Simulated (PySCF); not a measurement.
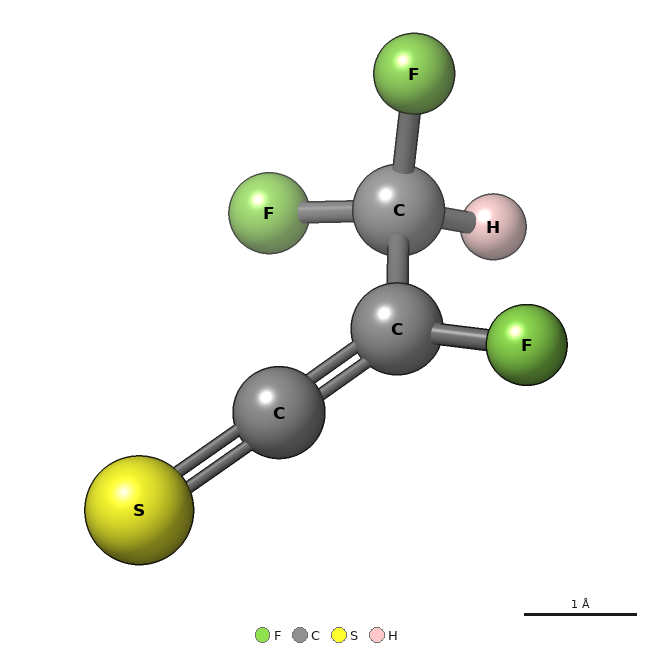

Distant atoms are faded towards the background colour. The geometry was computed by an optimisation with PBE0-D3(BJ)/def2-SVP. No frequency run is at hand to confirm it as a minimum. Masses are those of the most abundant isotopes; constants are for the rigid equilibrium geometry.

Question: What kind of rotor is it, and what are its rotational constants in MHz?

Answer: An asymmetric top (C1): A = 3484, B = 1361, C = 1053 MHz. Ray's parameter κ is −0.75, nearer the prolate limit.

The PBE0-D3(BJ)/def2-SVP geometry optimisation behind this (8 atoms in its input) needed 45 s on one thread (processor not recorded).
